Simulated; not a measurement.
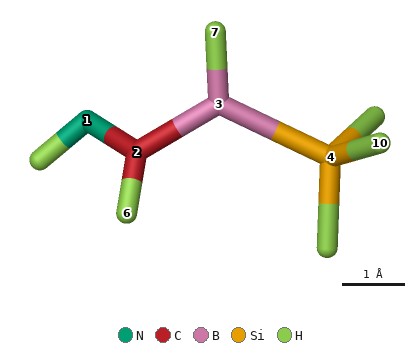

Figure 1. The starting structure (stick view, seen at a tilt; atoms are numbered from 1 in the order of the input). Bond lengths as drawn: B–C 1.56 Å, B–H 1.20 Å, B–Si 2.02 Å, C–H 1.10 Å, C–N 1.28 Å, H–N 1.02 Å and H–Si 1.49 Å.

Molecular dynamics, with input and output: CH₆BNSi

System: CH₆BNSi, SMILES N=CB[SiH3].
Method: RKS PBE, rpa/6-31G*.

The geometry comes from this level: PBE0-D4/def2-TZVP.

Input
```yaml
crystal:
  periodic: [false, false, false]
  atoms:
    - {symbol: N, position_ang: [-0.334655, 0.835753, -2.193852]}
    - {symbol: C, position_ang: [-0.680152, 0.760614, -0.967712]}
    - {symbol: B, position_ang: [0.472732, 0.566231, 0.058654]}
    - {symbol: Si, position_ang: [0.496457, -0.963626, 1.375361]}
    - {symbol: H, position_ang: [-1.144109, 0.798784, -2.816806]}
    - {symbol: H, position_ang: [-1.736168, 0.699534, -0.662608]}
    - {symbol: H, position_ang: [1.403978, 1.314613, 0.027701]}
    - {symbol: H, position_ang: [-0.741569, -1.790572, 1.368275]}
    - {symbol: H, position_ang: [1.654932, -1.846608, 1.061019]}
    - {symbol: H, position_ang: [0.691757, -0.426022, 2.752868]}
basis:
  gaussian: {orbitals: "6-31G*"}
hamiltonian: {xc: {name: PBE}}
correlation: {method: rpa}
md: {timestep: 0.5 fs, n_steps: 20, ensemble: nvt_nose_hoover, temperature: 1500, initial_velocities: maxwell_boltzmann, seed: 757}
```

Hardware: 2 threads of Arm Neoverse N1, 23 GiB of memory available, shared host.

Launch command:
```bash
dft run in.yaml --threads 2 --pin off --events-out ev --progress --plain --max-ram 4352MiB
```

What the program printed
```
Error: forces are implemented only for Hartree–Fock and Kohn–Sham states of molecules, for MP2, coupled cluster and FCI on these and for active spaces without a correction or with SC-NEVPT2: ask for no forces
```

What the run reported

```csv
quantity,value
outcome,refused by the program
```

The program refused the input: “forces are implemented only for Hartree–Fock and Kohn–Sham states of molecules, for MP2, coupled cluster and FCI on these and for active spaces without a correction or with SC-NEVPT2: ask for no forces”

Run time: the run behind this (10 atoms in its input) lasted 0.05 s of wall time on 2 threads of Arm Neoverse N1. The machine was shared, so the time is rough. The program was a development build.
